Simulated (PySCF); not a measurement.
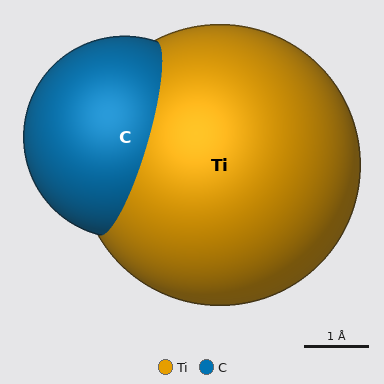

A diatomic species, drawn at its MP2/x2c-TZVPPall bond length. The species is neutral and a spin singlet. Program: PySCF 2.14.0; spin-free X2C-1e, Gaussian nucleus.

Give the equilibrium distance, the harmonic wavenumber and the dissociation energy to ground-configuration atoms with CCSD/x2c-TZVPPall; LDA/x2c-TZVPPall; MP2/x2c-TZVPPall; PBE0/x2c-TZVPPall; r2SCAN/x2c-TZVPPall.

The species is CTi.

```tsv
level	r_e (Å)	ω_e (cm⁻¹)	D_e (eV)
CCSD/x2c-TZVPPall	1.589	1023	2.63
LDA/x2c-TZVPPall	1.604	965	6.15
MP2/x2c-TZVPPall	1.590	1346	4.54
PBE0/x2c-TZVPPall	1.598	862	3.75
r2SCAN/x2c-TZVPPall	1.639	862	4.31
```

The run warned: large T1 diagnostic; the curve is not smooth near the minimum. The determinant isn't a pure spin state (⟨S²⟩ up to 0.46).
